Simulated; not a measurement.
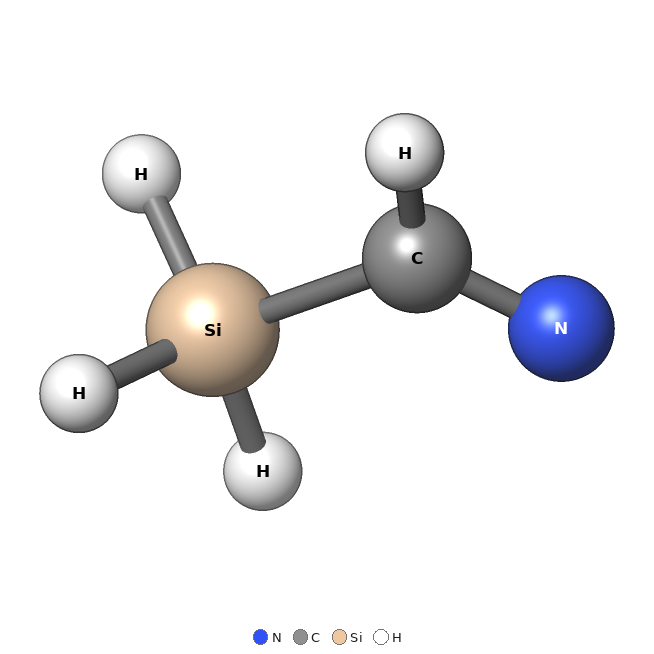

The species is neutral and a spin doublet. The computed structure is the end point of a PBE0-D4/def2-TZVP optimisation. No frequency run is at hand to confirm it as a minimum. Method: UKS PBE0-D4/def2-TZVPP.

Predict the main results.

The species is CH4NSi.
- HOMO energy (Kohn–Sham orbital): −7.00 eV
- ⟨S²⟩ of the determinant: 0.761
- dispersion correction: −8.6 kJ/mol

Run time: the PBE0-D4/def2-TZVPP run behind this (7 atoms in its input) took 2.5 s (wall time) on 2 threads of AMD EPYC 7B13. The host was shared with other jobs. The program was a development build.
